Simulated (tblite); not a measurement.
# Run report: C5H6NSi, geometry relaxation

System: C5H6NSi, multiplicity 2.
Method: GFN2-xTB geometry optimisation, gas phase (tblite 0.8.0).

It belongs to a series of runs on one base structure; here: H removed from Si.

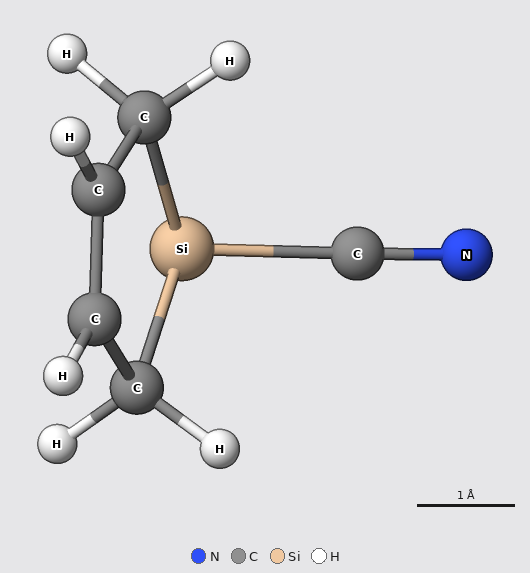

*The input geometry (ball-and-stick view, seen at a tilt).*

**The input**
```
{"job": {"kind": "relax", "xc": "GFN2-xTB", "basis": "xTB"}, "charge": 0, "multiplicity": 2}
N      3.666400     0.660800     0.044900
C      2.570600     0.490700     0.415400
Si     0.847400     0.199300     1.070100
C     -0.432500     1.362200     0.175300
C     -1.337200     0.412900    -0.568800
C     -1.102000    -0.907800    -0.515200
C      0.066500    -1.393700     0.312600
H     -0.993600     1.927900     0.929900
H      0.083600     2.037000    -0.497200
H     -2.160900     0.815300    -1.158800
H     -1.718600    -1.624900    -1.047400
H      0.791300    -1.924300    -0.305900
H     -0.285300    -2.054900     1.127300
```

The first line tells a small driver script what to run in tblite; the rest is the geometry in Å.

Run on 1 CPU thread, shared host.

Command:
```bash
OMP_NUM_THREADS=1 python <driver script> task.json out
```

**Output**
```
step      E/eV     max force
  0    -497.00336    2.181
  1    -496.95164    5.895
  2    -497.07250    0.693
  3    -497.08772    0.667
  4    -497.10566    0.389
  5    -497.11723    0.183
  6    -497.12169    0.194
  7    -497.13248    0.180
  8    -497.13549    0.103
  9    -497.13626    0.048
 10    -497.13644    0.044
 11    -497.13674    0.054
 12    -497.13718    0.088
 13    -497.13784    0.109
 14    -497.13854    0.085
 15    -497.13916    0.064
 16    -497.13971    0.061
 17    -497.14035    0.085
 18    -497.14114    0.104
 19    -497.14188    0.075
 20    -497.14245    0.059
 21    -497.14291    0.048
 22    -497.14333    0.063
 23    -497.14365    0.049
 24    -497.14379    0.022
 25    -497.14384    0.017
 26    -497.14386    0.018
 27    -497.14389    0.016
 28    -497.14392    0.013
 29    -497.14394    0.016
 30    -497.14396    0.014
 31    -497.14399    0.017
 32    -497.14403    0.023
 33    -497.14411    0.030
 34    -497.14422    0.031
 35    -497.14434    0.035
 36    -497.14447    0.032
 37    -497.14461    0.033
 38    -497.14477    0.038
 39    -497.14493    0.039
 40    -497.14508    0.034
 41    -497.14523    0.033
 42    -497.14540    0.035
 43    -497.14556    0.030
 44    -497.14568    0.049
 45    -497.14579    0.029
 46    -497.14590    0.048
 47    -497.14600    0.038
 48    -497.14610    0.048
 49    -497.14623    0.053
 50    -497.14636    0.040
 51    -497.14651    0.030
 52    -497.14664    0.028
 53    -497.14674    0.035
 54    -497.14681    0.042
 55    -497.14687    0.026
 56    -497.14691    0.017
 57    -497.14693    0.012
 58    -497.14693    0.013
 59    -497.14694    0.011
 60    -497.14695    0.005
```

**Trajectory as extended XYZ (Å, eV, eV/Å), 17 of the 61 frames kept, from step=0 to step=60**
```
13
Properties=species:S:1:pos:R:3:forces:R:3 step=0 energy=-497.00336
N     3.6664    0.6608    0.0449   -2.0050  -0.2900   0.8070
C     2.5706    0.4907    0.4154    1.7710   0.2300  -0.7030
Si    0.8474    0.1993    1.0701   -0.2640   0.1050  -0.8720
C    -0.4325    1.3622    0.1753    0.0410  -0.5930   0.6720
C    -1.3372    0.4129   -0.5688    0.2420  -0.8330  -0.0220
C    -1.1020   -0.9078   -0.5152    0.2170   1.0850   0.2330
C     0.0665   -1.3937    0.3126   -0.2790   0.0380   0.4550
H    -0.9936    1.9279    0.9299   -0.0220   0.1490  -0.4360
H     0.0836    2.0370   -0.4972   -0.1380   0.2370  -0.0700
H    -2.1609    0.8153   -1.1588    0.2700  -0.0280   0.2390
H    -1.7186   -1.6249   -1.0474    0.1730   0.0900   0.1730
H     0.7913   -1.9243   -0.3059   -0.1370  -0.1640   0.0950
H    -0.2853   -2.0549    1.1273    0.1300  -0.0250  -0.5720
13
Properties=species:S:1:pos:R:3:forces:R:3 step=4 energy=-497.10566
N     3.6516    0.6598    0.0590   -0.0320   0.0100   0.1510
C     2.5680    0.4876    0.4076   -0.0030  -0.0270  -0.1610
Si    0.8438    0.2022    1.0283    0.0560  -0.0320  -0.1210
C    -0.4278    1.3467    0.1907   -0.0760   0.1440  -0.0040
C    -1.3264    0.4087   -0.5655    0.1550  -0.2920   0.0870
C    -1.0906   -0.8971   -0.5053    0.0590   0.3740   0.0880
C     0.0622   -1.3893    0.3224    0.0160  -0.0760   0.0280
H    -0.9986    1.9377    0.9085   -0.0860   0.0990  -0.1320
H     0.0678    2.0407   -0.4917   -0.1250   0.0720   0.0080
H    -2.1450    0.8142   -1.1454    0.0830   0.0540   0.0760
H    -1.7032   -1.6143   -1.0332    0.0630  -0.0270   0.0660
H     0.7780   -1.9315   -0.2972   -0.0630  -0.1290   0.0100
H    -0.2840   -2.0650    1.1041   -0.0470  -0.1700  -0.0950
13
Properties=species:S:1:pos:R:3:forces:R:3 step=8 energy=-497.13549
N     3.6622    0.6653    0.0919    0.0170   0.0060   0.0510
C     2.5601    0.4797    0.3695    0.0680   0.0070  -0.0510
Si    0.8475    0.1999    1.0035   -0.0170   0.0380   0.0330
C    -0.4328    1.3665    0.1943    0.0750   0.0000   0.0330
C    -1.3096    0.4103   -0.5519   -0.0440   0.0480  -0.0130
C    -1.0745   -0.8882   -0.4897   -0.0140  -0.1010  -0.0150
C     0.0678   -1.4066    0.3300    0.0050  -0.0180  -0.0110
H    -1.0262    1.9661    0.8846   -0.0110   0.0060   0.0390
H     0.0405    2.0649   -0.4969    0.0070   0.0520  -0.0280
H    -2.1239    0.8234   -1.1264   -0.0580  -0.0020  -0.0370
H    -1.6826   -1.6110   -1.0121   -0.0430  -0.0120  -0.0190
H     0.7642   -1.9644   -0.2981    0.0150  -0.0290  -0.0170
H    -0.2969   -2.1055    1.0836   -0.0010   0.0040   0.0350
13
Properties=species:S:1:pos:R:3:forces:R:3 step=11 energy=-497.13674
N     3.6665    0.6664    0.0963    0.0090   0.0030   0.0390
C     2.5627    0.4798    0.3660    0.0160   0.0030  -0.0060
Si    0.8482    0.2016    1.0055    0.0220  -0.0160  -0.0470
C    -0.4302    1.3679    0.1949   -0.0370  -0.0020  -0.0290
C    -1.3116    0.4103   -0.5523    0.0070  -0.0190   0.0000
C    -1.0764   -0.8907   -0.4908   -0.0100   0.0340   0.0000
C     0.0681   -1.4082    0.3292   -0.0070   0.0090  -0.0050
H    -1.0260    1.9660    0.8873    0.0250  -0.0170  -0.0010
H     0.0405    2.0691   -0.4984   -0.0180   0.0040   0.0190
H    -2.1279    0.8228   -1.1287    0.0070  -0.0190   0.0140
H    -1.6869   -1.6125   -1.0139   -0.0150   0.0080   0.0040
H     0.7652   -1.9671   -0.2993   -0.0140  -0.0060   0.0130
H    -0.2966   -2.1049    1.0864    0.0140   0.0190  -0.0010
13
Properties=species:S:1:pos:R:3:forces:R:3 step=15 energy=-497.13916
N     3.6874    0.6719    0.1300    0.0110   0.0000   0.0030
C     2.5736    0.4800    0.3528    0.0540   0.0140   0.0310
Si    0.8583    0.2025    0.9807   -0.0080  -0.0180  -0.0290
C    -0.4312    1.3676    0.1886   -0.0220   0.0060  -0.0130
C    -1.3154    0.4086   -0.5539   -0.0040   0.0100  -0.0130
C    -1.0830   -0.8927   -0.4923    0.0160   0.0030   0.0130
C     0.0659   -1.4079    0.3241   -0.0010  -0.0210  -0.0060
H    -1.0173    1.9595    0.8931   -0.0320  -0.0340   0.0320
H     0.0284    2.0845   -0.4947   -0.0060  -0.0270  -0.0480
H    -2.1363    0.8130   -1.1284    0.0020   0.0300   0.0130
H    -1.7027   -1.6100   -1.0132    0.0330   0.0100   0.0370
H     0.7587   -1.9799   -0.2963   -0.0120   0.0050  -0.0420
H    -0.2906   -2.0966    1.0918   -0.0320   0.0220   0.0210
13
Properties=species:S:1:pos:R:3:forces:R:3 step=19 energy=-497.14188
N     3.7176    0.6786    0.1675    0.0300   0.0040  -0.0090
C     2.5968    0.4837    0.3506   -0.0190  -0.0010   0.0380
Si    0.8707    0.2009    0.9443    0.0450   0.0520   0.0290
C    -0.4359    1.3681    0.1795    0.0640  -0.0160   0.0350
C    -1.3207    0.4085   -0.5581   -0.0120   0.0040   0.0250
C    -1.0873   -0.8920   -0.4909   -0.0210  -0.0070  -0.0120
C     0.0643   -1.4113    0.3172    0.0180   0.0370   0.0030
H    -1.0157    1.9404    0.9071    0.0010  -0.0170  -0.0370
H     0.0113    2.0928   -0.5042   -0.0390  -0.0020  -0.0100
H    -2.1466    0.8112   -1.1252   -0.0140   0.0260  -0.0090
H    -1.7126   -1.6072   -1.0029   -0.0140  -0.0560  -0.0130
H     0.7465   -1.9934   -0.3055   -0.0370  -0.0260  -0.0130
H    -0.2928   -2.0799    1.1030   -0.0020   0.0040  -0.0270
13
Properties=species:S:1:pos:R:3:forces:R:3 step=22 energy=-497.14333
N     3.7332    0.6817    0.1832   -0.0070  -0.0030   0.0030
C     2.6102    0.4866    0.3560    0.0470   0.0120   0.0010
Si    0.8811    0.2048    0.9319   -0.0070  -0.0300   0.0320
C    -0.4325    1.3656    0.1775   -0.0470  -0.0100  -0.0400
C    -1.3252    0.4085   -0.5578   -0.0020  -0.0230   0.0030
C    -1.0922   -0.8924   -0.4918   -0.0080   0.0020   0.0010
C     0.0650   -1.4081    0.3134   -0.0160   0.0140  -0.0170
H    -1.0143    1.9279    0.9105    0.0180   0.0200  -0.0180
H    -0.0008    2.0949   -0.5108   -0.0170   0.0130   0.0100
H    -2.1526    0.8141   -1.1242    0.0340   0.0060   0.0330
H    -1.7182   -1.6125   -0.9991    0.0110  -0.0090   0.0070
H     0.7358   -2.0014   -0.3121   -0.0270  -0.0030   0.0160
H    -0.2939   -2.0692    1.1055    0.0210   0.0090  -0.0310
13
Properties=species:S:1:pos:R:3:forces:R:3 step=26 energy=-497.14386
N     3.7419    0.6833    0.1920    0.0060   0.0000   0.0010
C     2.6181    0.4884    0.3578   -0.0130  -0.0010   0.0130
Si    0.8850    0.2045    0.9269    0.0000   0.0030  -0.0080
C    -0.4337    1.3642    0.1742    0.0070   0.0020   0.0050
C    -1.3272    0.4070   -0.5575   -0.0010   0.0020  -0.0010
C    -1.0947   -0.8934   -0.4918   -0.0030  -0.0030  -0.0020
C     0.0642   -1.4065    0.3103    0.0030  -0.0050   0.0000
H    -1.0125    1.9256    0.9101    0.0060   0.0120  -0.0030
H    -0.0085    2.0982   -0.5130    0.0000  -0.0010  -0.0030
H    -2.1532    0.8162   -1.1206   -0.0110   0.0040   0.0030
H    -1.7198   -1.6156   -0.9963   -0.0040  -0.0070  -0.0020
H     0.7288   -2.0065   -0.3140    0.0060   0.0000  -0.0080
H    -0.2928   -2.0650    1.1042    0.0040  -0.0050   0.0060
13
Properties=species:S:1:pos:R:3:forces:R:3 step=30 energy=-497.14396
N     3.7423    0.6832    0.1932   -0.0050   0.0000   0.0090
C     2.6186    0.4890    0.3615    0.0040   0.0000  -0.0040
Si    0.8847    0.2042    0.9256   -0.0020   0.0000   0.0050
C    -0.4335    1.3643    0.1736   -0.0020   0.0020  -0.0060
C    -1.3281    0.4067   -0.5573   -0.0050   0.0000   0.0090
C    -1.0958   -0.8941   -0.4921    0.0010   0.0040   0.0030
C     0.0643   -1.4073    0.3092    0.0010   0.0030  -0.0030
H    -1.0103    1.9288    0.9089    0.0010  -0.0030  -0.0020
H    -0.0091    2.0979   -0.5144    0.0070  -0.0060  -0.0100
H    -2.1552    0.8175   -1.1184   -0.0020  -0.0080   0.0040
H    -1.7204   -1.6177   -0.9962   -0.0010   0.0090   0.0030
H     0.7290   -2.0066   -0.3162   -0.0010   0.0010  -0.0010
H    -0.2910   -2.0654    1.1046    0.0040  -0.0020  -0.0090
13
Properties=species:S:1:pos:R:3:forces:R:3 step=34 energy=-497.14422
N     3.7460    0.6839    0.2086    0.0300   0.0060   0.0050
C     2.6212    0.4900    0.3685   -0.0030  -0.0020  -0.0120
Si    0.8850    0.2046    0.9193   -0.0130  -0.0070   0.0240
C    -0.4326    1.3659    0.1690   -0.0050  -0.0120   0.0020
C    -1.3339    0.4067   -0.5512    0.0090  -0.0060  -0.0270
C    -1.0986   -0.8939   -0.4905    0.0040  -0.0180   0.0100
C     0.0662   -1.4078    0.3042   -0.0060  -0.0010  -0.0040
H    -1.0037    1.9353    0.9044   -0.0020   0.0080   0.0050
H    -0.0091    2.0945   -0.5252    0.0000  -0.0130  -0.0070
H    -2.1642    0.8151   -1.1089   -0.0080   0.0010   0.0080
H    -1.7248   -1.6176   -0.9930   -0.0010   0.0160   0.0120
H     0.7276   -2.0084   -0.3237    0.0010   0.0200  -0.0080
H    -0.2835   -2.0679    1.1007   -0.0060   0.0080  -0.0080
13
Properties=species:S:1:pos:R:3:forces:R:3 step=38 energy=-497.14477
N     3.7491    0.6844    0.2312   -0.0220  -0.0010   0.0130
C     2.6228    0.4915    0.3841    0.0120  -0.0010  -0.0070
Si    0.8810    0.2041    0.9224    0.0280   0.0070  -0.0150
C    -0.4314    1.3661    0.1616    0.0090  -0.0040   0.0080
C    -1.3425    0.4052   -0.5437    0.0070   0.0050   0.0060
C    -1.1031   -0.8947   -0.4855   -0.0100   0.0160  -0.0150
C     0.0701   -1.4077    0.2950    0.0030   0.0060   0.0120
H    -0.9906    1.9538    0.8924   -0.0030  -0.0010  -0.0260
H    -0.0030    2.0769   -0.5489   -0.0050  -0.0080   0.0210
H    -2.1834    0.8111   -1.0875    0.0060   0.0010   0.0000
H    -1.7327   -1.6154   -0.9854   -0.0240  -0.0280   0.0080
H     0.7294   -2.0001   -0.3424    0.0120   0.0250  -0.0080
H    -0.2702   -2.0748    1.0889   -0.0140  -0.0160   0.0030
13
Properties=species:S:1:pos:R:3:forces:R:3 step=41 energy=-497.14523
N     3.7548    0.6860    0.2567   -0.0150   0.0000   0.0050
C     2.6267    0.4926    0.3944    0.0290   0.0040  -0.0040
Si    0.8824    0.2045    0.9196   -0.0140  -0.0110  -0.0120
C    -0.4290    1.3649    0.1561   -0.0060   0.0060  -0.0140
C    -1.3487    0.4044   -0.5376   -0.0190  -0.0080   0.0210
C    -1.1085   -0.8953   -0.4826   -0.0030  -0.0120   0.0010
C     0.0729   -1.4069    0.2881   -0.0170  -0.0050  -0.0100
H    -0.9804    1.9690    0.8786   -0.0120  -0.0120   0.0000
H    -0.0014    2.0627   -0.5662    0.0280   0.0180  -0.0010
H    -2.1990    0.8082   -1.0683    0.0170   0.0120  -0.0080
H    -1.7439   -1.6172   -0.9755   -0.0020  -0.0070   0.0230
H     0.7309   -1.9903   -0.3596    0.0090   0.0210   0.0100
H    -0.2613   -2.0820    1.0785    0.0050  -0.0040  -0.0120
13
Properties=species:S:1:pos:R:3:forces:R:3 step=45 energy=-497.14579
N     3.7649    0.6892    0.2950    0.0090   0.0030  -0.0050
C     2.6344    0.4940    0.4085   -0.0260  -0.0050   0.0130
Si    0.8830    0.2034    0.9106   -0.0020   0.0110   0.0060
C    -0.4268    1.3649    0.1448    0.0050  -0.0020  -0.0030
C    -1.3611    0.4020   -0.5261    0.0110   0.0080  -0.0260
C    -1.1179   -0.8974   -0.4774   -0.0130   0.0050   0.0190
C     0.0743   -1.4067    0.2764    0.0120   0.0050   0.0020
H    -0.9685    1.9851    0.8609    0.0040  -0.0110   0.0040
H     0.0056    2.0475   -0.5903   -0.0020   0.0020   0.0030
H    -2.2181    0.8066   -1.0443   -0.0030   0.0100  -0.0120
H    -1.7613   -1.6213   -0.9562   -0.0110  -0.0050   0.0140
H     0.7344   -1.9743   -0.3820    0.0010  -0.0110  -0.0070
H    -0.2474   -2.0925    1.0624    0.0150  -0.0100  -0.0070
13
Properties=species:S:1:pos:R:3:forces:R:3 step=49 energy=-497.14623
N     3.7614    0.6894    0.3007   -0.0520  -0.0090   0.0080
C     2.6311    0.4934    0.4188    0.0460   0.0100  -0.0020
Si    0.8785    0.2043    0.9170    0.0010  -0.0110   0.0040
C    -0.4245    1.3641    0.1400   -0.0030   0.0040  -0.0050
C    -1.3632    0.4023   -0.5268    0.0050  -0.0010   0.0030
C    -1.1239   -0.8978   -0.4712    0.0180   0.0010  -0.0110
C     0.0763   -1.4051    0.2730   -0.0090  -0.0100  -0.0010
H    -0.9645    1.9907    0.8517    0.0000   0.0000  -0.0030
H     0.0147    2.0388   -0.5979   -0.0080   0.0120   0.0000
H    -2.2228    0.8105   -1.0391    0.0110  -0.0140  -0.0080
H    -1.7695   -1.6253   -0.9427   -0.0060   0.0180   0.0190
H     0.7397   -1.9620   -0.3924   -0.0180   0.0050  -0.0110
H    -0.2376   -2.1029    1.0512    0.0160  -0.0050   0.0080
13
Properties=species:S:1:pos:R:3:forces:R:3 step=52 energy=-497.14664
N     3.7686    0.6926    0.3367    0.0200   0.0020  -0.0050
C     2.6372    0.4946    0.4337   -0.0140   0.0020   0.0040
Si    0.8793    0.2042    0.9081   -0.0100  -0.0140   0.0080
C    -0.4215    1.3646    0.1277    0.0070   0.0000   0.0020
C    -1.3700    0.4023   -0.5233    0.0010  -0.0120   0.0160
C    -1.1321   -0.8979   -0.4635    0.0050  -0.0200   0.0030
C     0.0791   -1.4056    0.2628   -0.0060  -0.0080  -0.0060
H    -0.9532    2.0000    0.8375   -0.0060   0.0060   0.0040
H     0.0159    2.0314   -0.6180    0.0020   0.0140  -0.0090
H    -2.2376    0.8085   -1.0238    0.0180  -0.0140  -0.0080
H    -1.7895   -1.6260   -0.9169   -0.0040   0.0100   0.0020
H     0.7369   -1.9529   -0.4162   -0.0110   0.0170  -0.0190
H    -0.2174   -2.1153    1.0374   -0.0010   0.0160   0.0080
13
Properties=species:S:1:pos:R:3:forces:R:3 step=56 energy=-497.14691
N     3.7685    0.6932    0.3464    0.0050   0.0010  -0.0010
C     2.6368    0.4954    0.4418   -0.0050  -0.0010   0.0030
Si    0.8772    0.2025    0.9100    0.0040   0.0080  -0.0060
C    -0.4188    1.3648    0.1234   -0.0030   0.0010   0.0040
C    -1.3706    0.4010   -0.5210    0.0030   0.0020   0.0020
C    -1.1356   -0.8995   -0.4586   -0.0110   0.0080   0.0110
C     0.0799   -1.4064    0.2589    0.0030   0.0030   0.0040
H    -0.9500    2.0039    0.8308    0.0020   0.0030  -0.0020
H     0.0188    2.0288   -0.6256   -0.0010  -0.0080   0.0050
H    -2.2383    0.8060   -1.0215    0.0030  -0.0030  -0.0050
H    -1.7996   -1.6258   -0.9042   -0.0020  -0.0060  -0.0090
H     0.7353   -1.9431   -0.4302    0.0000  -0.0040  -0.0050
H    -0.2080   -2.1205    1.0321    0.0000  -0.0050   0.0000
13
Properties=species:S:1:pos:R:3:forces:R:3 step=60 energy=-497.14695
N     3.7694    0.6935    0.3499    0.0020   0.0010   0.0010
C     2.6376    0.4957    0.4443    0.0030   0.0010  -0.0030
Si    0.8774    0.2031    0.9088   -0.0010  -0.0030   0.0020
C    -0.4189    1.3650    0.1227    0.0000  -0.0020   0.0020
C    -1.3717    0.4010   -0.5195   -0.0040  -0.0020   0.0000
C    -1.1373   -0.8996   -0.4566    0.0020  -0.0030  -0.0010
C     0.0803   -1.4063    0.2579   -0.0020  -0.0010   0.0010
H    -0.9483    2.0065    0.8289   -0.0010   0.0030   0.0030
H     0.0189    2.0265   -0.6280    0.0020  -0.0010  -0.0020
H    -2.2396    0.8052   -1.0200   -0.0010   0.0030  -0.0040
H    -1.8009   -1.6260   -0.9032    0.0020   0.0020   0.0010
H     0.7344   -1.9422   -0.4335   -0.0040   0.0030   0.0000
H    -0.2057   -2.1219    1.0305    0.0030  -0.0010   0.0010
```

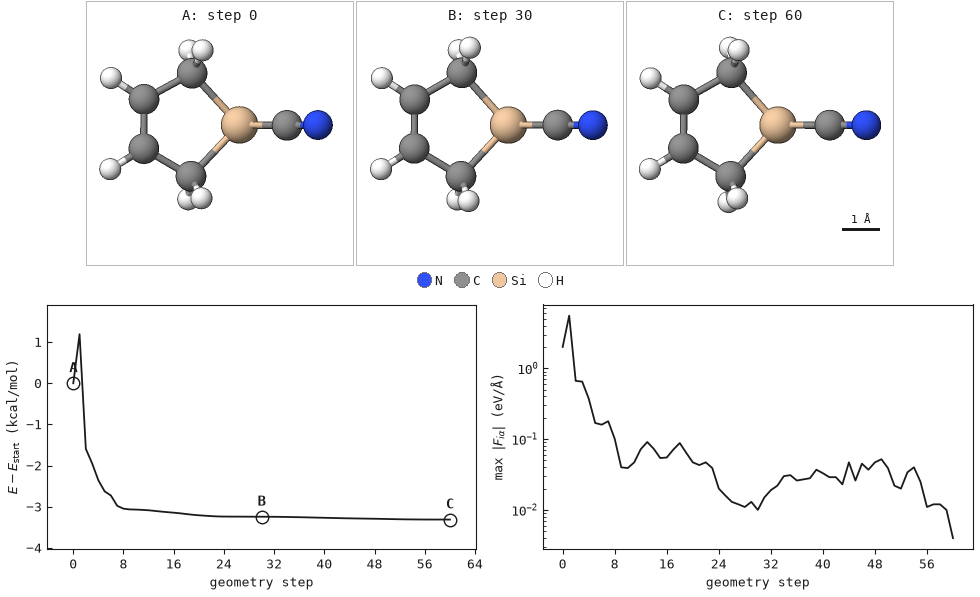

*Frames of the relaxation (ball-and-stick view, seen at a tilt) above the curves, on which the letters mark them (steps are counted from 0).*

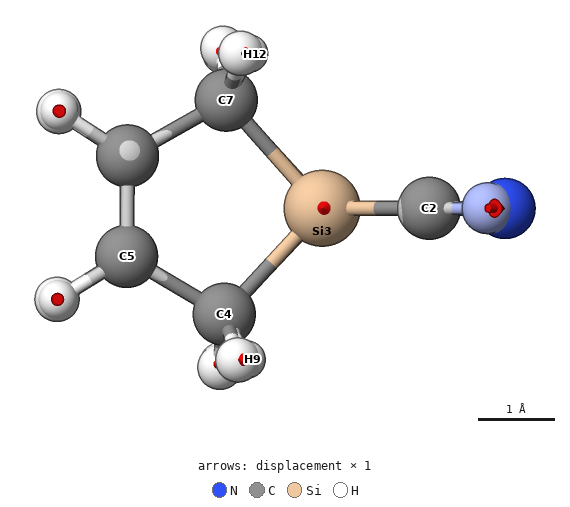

*Start (faint) and end (solid) with the displacements as red arrows, at true length (ball-and-stick view, seen at a tilt). The two geometries are laid on each other by the best rigid fit.*

N1 moves most after the best rigid fit: 0.33 Å. Largest moves by element: N 0.33 Å, H 0.16 Å, Si 0.16 Å, C 0.07 Å. Among the contacts that change: Si3–C4 1.947 → 1.910 Å, C2–Si3 1.866 → 1.844 Å, C5–C6 1.343 → 1.323 Å, Si3–C7 1.929 → 1.910 Å. Among the angles that change: N1–C2–Si3 177.8° → 170.1°, C2–Si3–C4 110.6° → 116.6°, Si3–C4–H8 109.1° → 114.9°. Over 60 geometry steps the energy falls by 3.31 kcal/mol. The largest force component goes from 2 to 0.004 eV/Å. (Atoms are counted from 1 in the order of the input.)

**Summary**

- outcome: converged
- total energy: −497.1469 eV
- peak memory: 0.18 GiB

Time and hardware: the GFN2-xTB geometry optimisation behind this (13 atoms in its input) took 0.34 s of wall time on one thread of Arm Neoverse V1. The machine was shared with other jobs.
